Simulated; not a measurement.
# Cerium, fcc: r²SCAN0 after r²SCAN

Aim: see what exact exchange does to the levels, and what it costs. Spin polarisation is left out. The cell comes from an earlier r²SCAN relaxation. Exact exchange is dear, so the k-mesh is coarse, and r²SCAN is run on the same mesh for comparison.

Computed with an electronic-structure code (DFT, plane waves (500 eV) with PBE-made PAW files, scalar-relativistic; functionals as named at each step, unless a step says otherwise).

1 further run of the same task is left out (for a known fault of the program).

### Step 1. Starting point

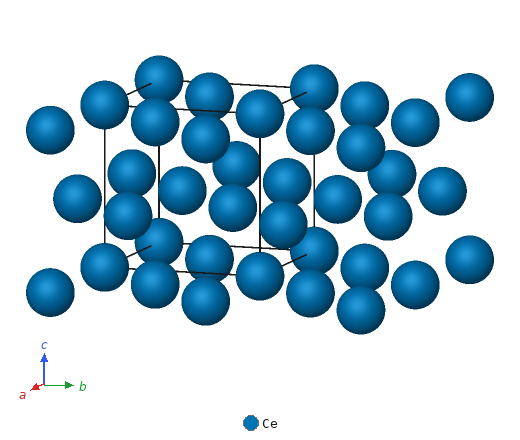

Start, viewed slightly off an axis; cerium blue. 2×2×1 conventional cells are drawn; the run uses a primitive one. Any atoms on the faces are drawn again on the opposite ones.

Coordinates:

```
CELL_PARAMETERS angstrom
0.00000 2.33904 2.33904
2.33904 0.00000 2.33904
2.33904 2.33904 0.00000
ATOMIC_POSITIONS crystal
Ce 0.00000 0.00000 0.00000
```

### Step 2. r²SCAN on the coarse mesh

The run with r²SCAN.

input.yaml

```yaml
crystal:
  lattice:
    - [0.0, 2.3390385121, 2.3390385121]
    - [2.3390385121, 0.0, 2.3390385121]
    - [2.3390385121, 2.3390385121, 0.0]
  atoms:
    - { symbol: Ce, position: [0.0, 0.0, 0.0] }
hamiltonian:
  xc: r2scan
  pseudopotentials:
    kind: paw
    paw:
      Ce: "pseudopotentials/Ce.paw"
basis:
  ecutwfc: 500
  fft_grid_basis: typed
kpoints:
  mp_grid: { grid: [6, 6, 6], shift: [0, 0, 0] }
magnetization:
  spin_polarized: false
scf:
  occupations: { method: fermi_dirac, width: 0.1 }
```

The log of the run:

```text
Warning: RAYON_NUM_THREADS=4 ignored (pool sized by the plan → 4); use --threads N
band count auto-derived: 16 (N_el = 12.0; filled up to band 6; 10 by the electrons, moments and atoms)
Engine: dft, x86_64-unknown-linux-gnu
Pseudopotentials: kind: paw
Pseudopotential: Ce, paw, valence charge 12, recommended cutoff 500 eV (meta_gga), <dir>
Functional definition: r2SCAN
  parameter k0 = 0.174
  parameter k1 = 0.065
  parameter a1 = 4.9479
  exchange = r2scan_x(k0 = k0, k1 = k1, a1 = a1)
  correlation = r2scan_c
Crystal: 1 atoms, lattice volume = 25.594 Å³
Basis set: ecut = 500 eV, 645 PW (Γ), exchange–correlation on 100×100×100 points (64 copies of the dense FFT grid, shifted against one another)
Bands: 16, of which v1, the nominal top of the filled ones, is band 6 counted from 1 (5 counted from 0)
Symmetry: 48 space group operations
Space group: Fm-3m (ITA 225), of the structure as read, at distance tolerance 2.9e-5 Å
k-points: 16 of 216
Non-local potential: Ce, projectors of the file, l = 0: 3, l = 1: 2, l = 2: 2, l = 3: 3
PAW form: soft (Blöchl's): semilocal exchange-correlation on the pseudo side does not see the compensation charge
PAW frozen core: Ce, regenerated for the run's functional (the file was generated under x = pbe(κ = 0.804, μ = 0.2195149727645171), c = pbe(β = 0.06672455060314922))
PAW one-centre angular grid: Ce, 2702 points (default); XC on 160 Gauss nodes
Initial density: superposition of atomic densities (chi_scale 0.1, normalization cell)
Initial wavefunctions: pseudopotential atomic-orbital guess
Functional: x = r2scan, c = r2scan; τ floored in thin density (d = 2e-4 eV/Å³)
SCF iter   1: F=—  HF=-6593.678014 eV  |F-HF|=—  |Δ(HF+E_count)|=         —  Δρ=2.05e-1  dr2=6.37e0  dr2_τ=1.23e-1  ethr=3.10e-3  ⟨swp⟩=5.1  Hψ=1282  notcnv=0
preconditioner: auto → none  [metal: Δε(μ)=0.323 eV  Ē_g=16.462 eV  σ=0.100 eV  W_gap=0.47  n_scr=8 (ndim 8)  ℏωp=23.2 eV  f_vac=0.003  D(μ)=0.81/eV (n_scr^D=8)  sad-step TF]
SCF iter   2: F=—  HF=-6590.344497 eV  |F-HF|=—  |Δ(HF+E_count)|=    3.33e0  Δρ=1.04e-1  dr2=1.39e0  dr2_τ=2.05e-1  ethr=3.10e-3  ⟨swp⟩=3.8  Hψ=776  notcnv=0  defer=24
SCF iter   3: F=—  HF=-6589.915830 eV  |F-HF|=—  |Δ(HF+E_count)|=   4.29e-1  Δρ=1.29e-2  dr2=1.25e-2  dr2_τ=6.59e-3  ethr=3.10e-3  ⟨swp⟩=4.0  Hψ=695  notcnv=0  defer=24
SCF iter   4: F=—  HF=-6589.925994 eV  |F-HF|=—  |Δ(HF+E_count)|=   1.02e-2  Δρ=9.11e-3  dr2=2.13e-2  dr2_τ=5.98e-4  ethr=1.05e-4  ⟨swp⟩=2.6  Hψ=556  notcnv=0  defer=16
SCF iter   5: F=—  HF=-6589.809107 eV  |F-HF|=—  |Δ(HF+E_count)|=   1.17e-1  Δρ=3.38e-3  dr2=2.96e-3  dr2_τ=2.64e-5  ethr=1.05e-4  ⟨swp⟩=2.1  Hψ=494  notcnv=0  defer=16
SCF iter   6: F=—  HF=-6589.772648 eV  |F-HF|=—  |Δ(HF+E_count)|=         —  Δρ=4.81e-3  dr2=1.98e-3  dr2_τ=2.35e-4  ethr=2.46e-5  ⟨swp⟩=2.2  Hψ=538  notcnv=0  defer=11
Mixer restart at iter 6: flushing history
iteration 6: the lowest order of the open f orbitals that was found in this iteration's bands is taken; no other order was found there
SCF iter   7: F=—  HF=-6589.776986 eV  |F-HF|=—  |Δ(HF+E_count)|=   4.34e-3  Δρ=1.53e-3  dr2=2.15e-4  dr2_τ=1.36e-4  ethr=1.65e-5  ⟨swp⟩=2.1  Hψ=507  notcnv=0  defer=10
SCF iter   8: F=—  HF=-6589.773905 eV  |F-HF|=—  |Δ(HF+E_count)|=         —  Δρ=1.20e-3  dr2=2.56e-4  dr2_τ=2.09e-5  ethr=1.79e-6  ⟨swp⟩=2.0  Hψ=465  notcnv=0  defer=10
Mixer restart at iter 8: flushing history
SCF iter   9: F=—  HF=-6589.770546 eV  |F-HF|=—  |Δ(HF+E_count)|=   3.36e-3  Δρ=5.33e-4  dr2=1.59e-5  dr2_τ=4.57e-5  ethr=1.79e-6  ⟨swp⟩=2.0  Hψ=465  notcnv=0  defer=10
SCF iter  10: F=—  HF=-6589.770641 eV  |F-HF|=—  |Δ(HF+E_count)|=   9.52e-5  Δρ=7.79e-4  dr2=1.45e-4  dr2_τ=3.82e-7  ethr=1.32e-7  ⟨swp⟩=2.1  Hψ=335  notcnv=0  defer=10
SCF iter  11: F=—  HF=-6589.769412 eV  |F-HF|=—  |Δ(HF+E_count)|=   1.23e-3  Δρ=6.01e-5  dr2=2.52e-7  dr2_τ=5.98e-8  ethr=1.32e-7  ⟨swp⟩=3.6  Hψ=570  notcnv=0  defer=10
SCF iter  12: F=-6589.769398 eV  HF=-6589.769398 eV  |F-HF|=1.67e-8  |Δ(HF+E_count)|=   1.45e-5  Δρ=9.01e-6  dr2=1.81e-8  dr2_τ=1.42e-10  ethr=8.33e-10  ⟨swp⟩=4.7  Hψ=1391  notcnv=0
SCF 1 converged in 12 iterations: F = -6589.769398 eV  dr2 = 1.81e-8
SCF converged after 12 iterations
Free energy (F): -6589.769398 eV
Harris-Foulkes:  -6589.769398 eV  (|F-HF|=1.67e-8)
Internal energy: -6589.715419 eV  (E = F + TS)
E sigma→0 (E₀):  -6589.742408 eV
Entropy (-TS):   -0.053979 eV (-53.979 meV/atom)
Fermi energy:    17.144456 eV
--- Per-component energies (eV) ---
  E_band       = 21.336616
  E_kinetic    = 376.865428
  E_local      = -285.292524  (includes V_loc(G=0)·N_el)
  E_nonlocal   = -46.620806
  E_hartree    = 97.823961
  E_xc         = -221.191211
  E_vxc        = -281.173252  (∫ρ·V_xc dr)
  E_paw        = -5495.266845  (= ΣΔE_a)
  E_vpaw       = 46.687076  (= ΣTr[D̂ρ^β])
  E_aug_tail   = 0.000000  (compensation charges beyond the density's cutoff)
  E_vtau       = 15.220653  (kinetic-family band-sum trace: ∫τ·v_τ [+ j·A + Jᵃ·Aᵃ] dr)
  E_ewald      = -1016.115798
  E_core_change = 0.082377  (= ΣΔE_core)
  E_smearing   = -0.053979  (= −TS)
  E_closure    = 0.000000  (closes the sum)
  Σ components = -6589.769398   (vs F -6589.769398, Δ=0.00e0)
--- Band table (eV; the first three rows and the last of 16) ---
  k-point 0: bands = ["-19.0282", "0.4182", "0.4182", "0.4182", "14.3331", "16.7987", "17.5735", "17.5735", "17.5735", "18.5355", "18.5355", "18.5355", "18.9128", "18.9128", "18.9128", "22.5560"]
  k-point 1: bands = ["-18.8779", "-0.5059", "0.3145", "0.3145", "15.3365", "16.6541", "17.4476", "17.6226", "17.6226", "18.1038", "18.1038", "18.5418", "19.0309", "19.6580", "19.6580", "22.2983"]
  k-point 2: bands = ["-18.5576", "-2.0889", "0.1159", "0.1159", "15.1694", "17.1290", "17.7270", "17.7602", "17.7602", "17.9556", "17.9556", "18.5544", "19.2431", "19.2431", "20.6881", "23.8181"]
  k-point 15: bands = ["-18.1705", "-2.1595", "-1.2559", "-0.8190", "15.1065", "16.0366", "17.6837", "17.7170", "17.9390", "18.0264", "18.0656", "18.2294", "18.2740", "20.8668", "22.6728", "26.4255"]
```

It took 2.6 s on 4 threads of an x86-64 CPU, shared host; peak memory 0.4 GiB.

(Part 1 of 2 ends here.)
